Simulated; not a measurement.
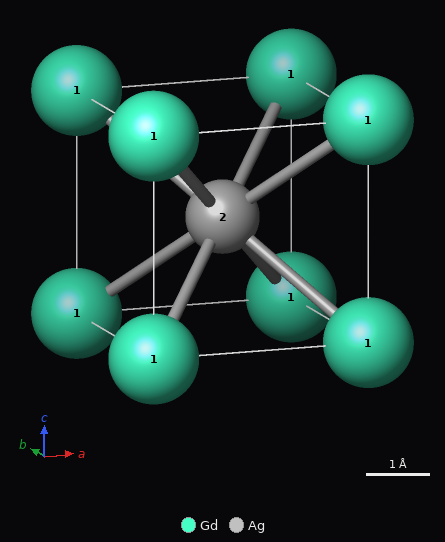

*The structure (ball-and-stick view of the cell of the calculation, seen slightly off an axis; atoms are numbered from 1 in the order of the input).*

Near neighbours in the crystal (not all of them lie inside the picture): Gd has 8 Ag at 3.17 Å; Ag has 8 Gd at 3.17 Å.

# Run report: GdAg, single-point calculation

GdAg (Pm-3m, 2 atoms in the cell), computed with DFT PBE, scalar-relativistic, plane waves, PAW, spin-polarised.

The structure was built on a prototype by a generator; it need not be a known phase. Figures and captions count atoms from 1; the log counts them from 0 in places.

Input file:
```yaml
crystal:
  lattice:
    - [3.6599976112, 0.0, 0.0]
    - [0.0, 3.6599976112, 0.0]
    - [0.0, 0.0, 3.6599976112]
  atoms:
    - { symbol: Gd, position: [0.0, 0.0, 0.0], spin: 7.0 }
    - { symbol: Ag, position: [0.5, 0.5, 0.5] }
basis:
  ecutwfc: 420
kpoints:
  mp_grid: { grid: [6, 6, 6] }
hamiltonian:
  xc: pbe
scf:
  occupations: { method: gaussian, width: 0.1 }
  lower_state_search: "off"
output:
  forces: true
  stress: true
  eigenvalues: true
  populations: true
magnetization:
  spin_polarized: true
```

Command:
```bash
dft run input.yaml --threads 4 --pin off --max-ram 10240MiB --backend cpu --events-out ev --progress --plain --runs-dir out
```

What the program printed:
```
Gd: projections on atomic orbitals take those of the free atom [Kr 4d10] 4f7 5s2 5p6 5d1 6s2, of charge +0.00 (hamiltonian.pseudopotentials.projection_atoms); the dataset's partial waves leave at most 2.5e-4 of an orbital's norm unspanned inside its sphere
Engine: dft, aarch64-unknown-linux-gnu
Pseudopotentials: kind: paw
Pseudopotential: Gd, paw, valence charge 18, recommended cutoff 420 eV (normal), Gd.paw
Pseudopotential: Ag, paw, valence charge 19, recommended cutoff 420 eV (normal), Ag.paw
Functional definition: PBE
  parameter kappa = 0.804
  parameter beta = 0.06672455060314922
  exchange = pbe_x(kappa = kappa, mu = beta*pi^2/3)
  correlation = pbe_c(beta = beta)
Crystal: 2 atoms, lattice volume = 49.028 Å³
Basis set: ecut = 420 eV, 949 PW (Γ), exchange–correlation on 50×50×50 points (8 copies of the dense FFT grid, shifted against one another)
Bands: 27, of which v1, the nominal top of the filled ones, is band 19 counted from 1 (18 counted from 0)
Symmetry: 48 space group operations
Space group: Pm-3m (ITA 221), of the structure as read, at distance tolerance 3.7e-5 Å
Magnetic group: BNS 221.92 (UNI 1594), of the structure as read, at distance tolerance 3.7e-5 Å
k-points: 20 of 216
Non-local potential: Gd, projectors of the file, l = 0: 3, l = 1: 2, l = 2: 2, l = 3: 3
Non-local potential: Ag, projectors of the file, l = 0: 3, l = 1: 2, l = 2: 2, l = 3: 1
PAW form: soft (Blöchl's): semilocal exchange-correlation on the pseudo side does not see the compensation charge
PAW one-centre angular grid: Gd, 590 points (default); XC on 64 Gauss nodes
PAW one-centre angular grid: Ag, 590 points (default); XC on 64 Gauss nodes
Initial density: superposition of atomic densities (chi_scale 0.1, normalization cell)
Starting moments: Σ|m| = 7 μB on 1 of 2 sites
Initial wavefunctions: pseudopotential atomic-orbital guess
Functional: x = pbe(κ = 0.804, μ = 0.2195149727645171), c = pbe(β = 0.06672455060314922)
SCF iter   1: F=—  HF=-16921.411027 eV  |F-HF|=—  |Δ(HF+E_count)|=         —  Δρ=2.38e-1 (↑1.97e-1 ↓2.38e-1)  dr2=3.66e0  dr2_m=2.07e1  M=7.954 μB ∫|m|=7.977 μB  β_m=1.00  ethr=3.10e-3  ⟨swp⟩=5.0  Hψ=3777  notcnv=0
preconditioner: auto → Kerker (q_TF=auto, 2.603 Å⁻¹)  [metal: Δε(μ)=0.031 eV  Ē_g=9.248 eV  σ=0.100 eV  W_gap=0.17  n_scr=18 (ndim 8)  ℏωp=27.6 eV  f_vac=0.000  D(μ)=2.85/eV (n_scr^D=26)]
spin=Collinear: Kerker preconditioning applied to the charge; magnetization (m = ρ↑ − ρ↓) channel mixes plain (no charge-response kernel on spin).
SCF iter   2: F=—  HF=-16917.191901 eV  |F-HF|=—  |Δ(HF+E_count)|=    4.22e0  Δρ=3.31e-2 (↑2.16e-2 ↓3.31e-2)  dr2=1.22e0  dr2_m=1.26e-1  M=7.058 μB ∫|m|=7.076 μB  β_m=0.30  ethr=3.10e-3  ⟨swp⟩=2.1  Hψ=2296  notcnv=0  defer=34
SCF iter   3: F=—  HF=-16920.581826 eV  |F-HF|=—  |Δ(HF+E_count)|=    3.39e0  Δρ=4.16e-2 (↑1.07e-2 ↓4.16e-2)  dr2=1.05e0  dr2_m=1.60e-1  M=7.448 μB ∫|m|=7.475 μB  β_m=1.00  ethr=3.10e-3  ⟨swp⟩=2.3  Hψ=1952  notcnv=0  defer=39
SCF iter   4: F=—  HF=-16921.702445 eV  |F-HF|=—  |Δ(HF+E_count)|=    1.12e0  Δρ=1.79e-2 (↑1.70e-2 ↓1.79e-2)  dr2=6.10e-1  dr2_m=2.77e-3  M=7.210 μB ∫|m|=7.247 μB  β_m=0.30  ethr=2.83e-3  ⟨swp⟩=2.0  Hψ=1566  notcnv=0  defer=35
SCF iter   5: F=—  HF=-16922.595104 eV  |F-HF|=—  |Δ(HF+E_count)|=   8.93e-1  Δρ=2.42e-2 (↑5.79e-3 ↓2.42e-2)  dr2=2.29e-1  dr2_m=6.67e-2  M=7.016 μB ∫|m|=7.025 μB  β_m=0.30  ethr=1.65e-3  ⟨swp⟩=2.5  Hψ=1929  notcnv=0  defer=42
SCF iter   6: F=—  HF=-16923.007633 eV  |F-HF|=—  |Δ(HF+E_count)|=   4.13e-1  Δρ=6.84e-3 (↑5.98e-3 ↓6.84e-3)  dr2=1.44e-2  dr2_m=1.69e-2  M=7.094 μB ∫|m|=7.121 μB  β_m=1.00  ethr=6.19e-4  ⟨swp⟩=2.4  Hψ=1955  notcnv=0  defer=49
SCF iter   7: F=—  HF=-16923.186715 eV  |F-HF|=—  |Δ(HF+E_count)|=   1.79e-1  Δρ=2.05e-3 (↑1.59e-3 ↓2.05e-3)  dr2=5.01e-3  dr2_m=1.17e-4  M=7.073 μB ∫|m|=7.094 μB  β_m=0.30  ethr=3.90e-5  ⟨swp⟩=2.1  Hψ=1882  notcnv=0  defer=46
SCF iter   8: F=—  HF=-16923.291519 eV  |F-HF|=—  |Δ(HF+E_count)|=   1.05e-1  Δρ=8.90e-4 (↑8.90e-4 ↓6.12e-4)  dr2=1.69e-4  dr2_m=2.04e-4  M=7.065 μB ∫|m|=7.084 μB  β_m=0.30  ethr=1.35e-5  ⟨swp⟩=2.1  Hψ=1745  notcnv=0  defer=37
Mixer restart at iter 8: flushing history
spin-set hold released at iteration 8 (site moments contracting): the magnetisation degrees of freedom join the quasi-Newton model from the next iteration; the mixer history was flushed
SCF iter   9: F=—  HF=-16923.344885 eV  |F-HF|=—  |Δ(HF+E_count)|=   5.34e-2  Δρ=7.64e-4 (↑5.12e-4 ↓7.64e-4)  dr2=9.41e-5  dr2_m=1.56e-4  M=7.062 μB ∫|m|=7.080 μB  β_m=0.65  ethr=4.56e-7  ⟨swp⟩=2.1  Hψ=1807  notcnv=0  defer=36
SCF iter  10: F=—  HF=-16923.405986 eV  |F-HF|=—  |Δ(HF+E_count)|=   6.11e-2  Δρ=5.99e-3 (↑1.46e-3 ↓5.99e-3)  dr2=2.49e-2  dr2_m=2.47e-3  M=7.079 μB ∫|m|=7.106 μB  β_m=0.48  ethr=2.54e-7  ⟨swp⟩=3.0  Hψ=2270  notcnv=0  defer=36
SCF iter  11: F=—  HF=-16923.400678 eV  |F-HF|=—  |Δ(HF+E_count)|=   5.31e-3  Δρ=1.51e-3 (↑1.70e-4 ↓1.51e-3)  dr2=1.41e-3  dr2_m=2.16e-4  M=7.066 μB ∫|m|=7.086 μB  β_m=0.74  ethr=2.54e-7  ⟨swp⟩=3.0  Hψ=2192  notcnv=0  defer=36
SCF iter  12: F=—  HF=-16923.400518 eV  |F-HF|=—  |Δ(HF+E_count)|=   1.60e-4  Δρ=5.63e-4 (↑2.36e-4 ↓5.63e-4)  dr2=3.67e-4  dr2_m=1.25e-5  M=7.064 μB ∫|m|=7.084 μB  β_m=0.78  ethr=2.54e-7  ⟨swp⟩=2.0  Hψ=1669  notcnv=0  defer=36
SCF iter  13: F=—  HF=-16923.400465 eV  |F-HF|=—  |Δ(HF+E_count)|=   5.32e-5  Δρ=2.12e-4 (↑6.47e-5 ↓2.12e-4)  dr2=8.20e-6  dr2_m=7.55e-6  M=7.062 μB ∫|m|=7.081 μB  β_m=0.89  ethr=2.54e-7  ⟨swp⟩=2.0  Hψ=1605  notcnv=0  defer=36
SCF iter  14: F=—  HF=-16923.400477 eV  |F-HF|=—  |Δ(HF+E_count)|=   1.24e-5  Δρ=1.88e-5 (↑1.88e-5 ↓1.74e-5)  dr2=6.37e-7  dr2_m=1.70e-8  M=7.062 μB ∫|m|=7.081 μB  β_m=0.90  ethr=2.22e-8  ⟨swp⟩=2.1  Hψ=1571  notcnv=0  defer=36
SCF iter  15: F=—  HF=-16923.400477 eV  |F-HF|=—  |Δ(HF+E_count)|=   9.15e-8  Δρ=2.34e-5 (↑8.37e-6 ↓2.34e-5)  dr2=3.66e-7  dr2_m=5.19e-8  M=7.062 μB ∫|m|=7.081 μB  β_m=0.79  ethr=1.72e-9  ⟨swp⟩=2.0  Hψ=1737  notcnv=0  defer=36
SCF iter  16: F=-16923.400477 eV  HF=-16923.400477 eV  |F-HF|=4.22e-8  |Δ(HF+E_count)|=   4.56e-8  Δρ=8.47e-6 (↑1.97e-6 ↓8.47e-6)  dr2=5.02e-8  dr2_m=7.60e-9  M=7.062 μB ∫|m|=7.081 μB  ethr=2.70e-10  ⟨swp⟩=6.8  Hψ=4473  notcnv=0
SCF 1 converged in 16 iterations: F = -16923.400477 eV  dr2 = 5.02e-8
  greatest PAW one-centre occupation: 1.001 electrons in one spin orbital (limit 2), on the Ag atom at site 1 (counted from 0), in its partial waves of l = 0
```

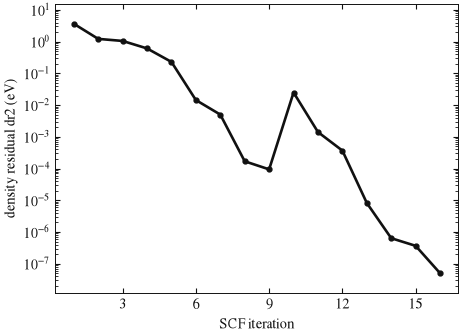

*Convergence of the self-consistent field: density residual dr2 against the SCF iteration.*

The residual comes down, with one marked jump up, by a factor of about 250, at step 10.

```
SCF converged after 16 iterations
Magnetization: 7.0616 μB (22.0308 up, 14.9692 down)
Absolute magnetization: 7.0827 μB (∫|ρ↑−ρ↓|, with the PAW one-centre terms)
Spin contamination: 0.0135 ħ² per cell (⟨S²⟩ above its minimum at these occupations)
Per-site moments (μB) at R_I (Å): [(6.952552187573356, 1.307480999999444), (-0.0026408419437305513, 1.307480999999444)]
Free energy (F): -16923.400477 eV
Harris-Foulkes:  -16923.400477 eV  (|F-HF|=4.22e-8)
Internal energy: -16923.393944 eV  (E = F + TS)
E sigma→0 (E₀):  -16923.397210 eV
Entropy (-TS):   -0.006533 eV (-3.267 meV/atom)
Fermi energy:    14.510143 eV
--- Per-component energies (eV) ---
  E_band       = -288.464541
  E_kinetic    = 927.754699
  E_local      = -4516.027647  (includes V_loc(G=0)·N_el)
  E_nonlocal   = 370.521234
  E_hartree    = 1966.228895
  E_xc         = -417.892726
  E_vxc        = -487.511080  (∫ρ·V_xc dr)
  E_paw        = -10351.657557  (= ΣΔE_a)
  E_vpaw       = -515.667235  (= ΣTr[D̂ρ^β])
  E_aug_tail   = 0.000305  (compensation charges beyond the density's cutoff)
  E_ewald      = -4902.321147
  E_smearing   = -0.006533  (= −TS)
  E_closure    = -0.000000  (closes the sum)
  Σ components = -16923.400477   (vs F -16923.400477, Δ=0.00e0)
--- Forces (eV/Å), atoms counted from 1 ---
  atom   1  Gd    -0.00000000     0.00000000    -0.00000000
  atom   2  Ag     0.00000000    -0.00000000     0.00000000
  max |Σ_I F_I| component: 1.00e-28 eV/Å
--- Stress (GPa, compression-positive) ---
        1.429000       0.000000       0.000000
       -0.000000       1.429000       0.000000
        0.000000       0.000000       1.429000
  P = ⅓ Tr σ = 1.4290 GPa (14.290 kbar)
--- Band table (eV; the first three rows and the last of 40) ---
  k-point 0 ↑: bands = ["-77.8807", "-41.3301", "-41.3301", "-41.3301", "-30.7969", "-8.0832", "-8.0832", "-8.0832", "8.2878", "9.1535", "9.1535", "9.8486", "9.8486", "9.8486", "9.8533", "9.8533", "9.8533", "9.8799", "9.9084", "9.9084", "9.9084", "14.8239", "14.8239", "18.7649", "18.7649", "18.7649", "20.5173"]
  k-point 1 ↑: bands = ["-77.8806", "-41.3311", "-41.3300", "-41.3300", "-30.7925", "-8.1720", "-8.0769", "-8.0769", "8.7177", "9.1811", "9.3121", "9.7268", "9.7268", "9.7323", "9.8394", "9.8618", "9.8618", "9.8940", "10.0180", "10.0180", "10.0826", "14.7339", "14.8328", "17.5645", "17.5645", "18.6998", "19.3645"]
  k-point 2 ↑: bands = ["-77.8806", "-41.3331", "-41.3298", "-41.3298", "-30.7835", "-8.3443", "-8.0643", "-8.0643", "9.2285", "9.5132", "9.6078", "9.6078", "9.6283", "9.7613", "9.8862", "9.8862", "10.0027", "10.0722", "10.1104", "10.1104", "10.2409", "13.8818", "14.5395", "16.3596", "16.3596", "18.5691", "19.1214"]
  k-point 19 ↓: bands = ["-77.8790", "-41.3329", "-41.3329", "-41.3329", "-27.6741", "-6.1439", "-6.1439", "-6.1439", "9.6550", "9.6550", "9.6550", "10.3453", "10.3453", "13.3372", "13.3372", "13.3372", "14.5093", "14.9746", "14.9746", "14.9746", "15.0693", "15.0693", "15.0693", "17.2573", "21.2891", "21.2891", "21.5858"]
--- Löwdin populations: 2 sites ---
  site symbol       q [e]    m [muB]
     0     Gd     18.1589     7.0811
     1     Ag     18.6758    -0.0183
  spilling = 0.004468 (of n_electrons = 37.000000)
```

File populations.tsv:
```
# site	symbol	l	j	q_up	q_dn
# orbitals = lowdin
# n_electrons = 37.000000
# spilling = 0.004468
# projection_atom_Gd: [Kr 4d10] 4f7 5s2 5p6 5d1 6s2
0	Gd	0_5S	-	0.985499	0.987490
0	Gd	0_6S	-	0.436228	0.414032
0	Gd	1_5P	-	2.991128	2.984153
0	Gd	2_5D	-	1.210960	0.990816
0	Gd	3_4F	-	6.996196	0.162425
1	Ag	0_4S	-	0.990065	0.989706
1	Ag	0_5S	-	0.484574	0.505105
1	Ag	1_4P	-	2.995111	2.994196
1	Ag	2_4D	-	4.858969	4.858046
```

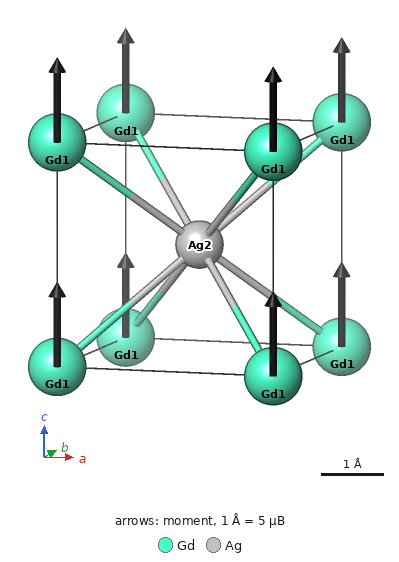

*Magnetic moments of the sites as black arrows (ball-and-stick view of the cell of the calculation, seen slightly off an axis; atoms are numbered from 1 in the order of the input); small moments hardly show. The run is collinear, so the axis drawn is arbitrary.*

Site moments: Gd1 (6.95 μB). They are counted near the atoms and needn't add up to the moment of the cell.

Summary:

- outcome: converged
- space group (tolerance 0.01 Å): Pm-3m (221)
- electrons treated: 37
- free energy: −16923.4005 eV
- Fermi energy: 14.510 eV
- gap on the k-point mesh: none (metallic)
- net moment of the cell: 7.06 μB
- integrated absolute moment: 7.08 μB
- pressure: 1.43 GPa
- largest force (length of the vector): under 0.001 eV/Å
- hardware: 4 threads of Arm Neoverse V1, 24 GiB of memory available, shared host
- wall time: 1.8 s (CPU time 6.1 s)
- peak memory: 0.35 GiB

Notes:

The electronic state found may not be the lowest one.
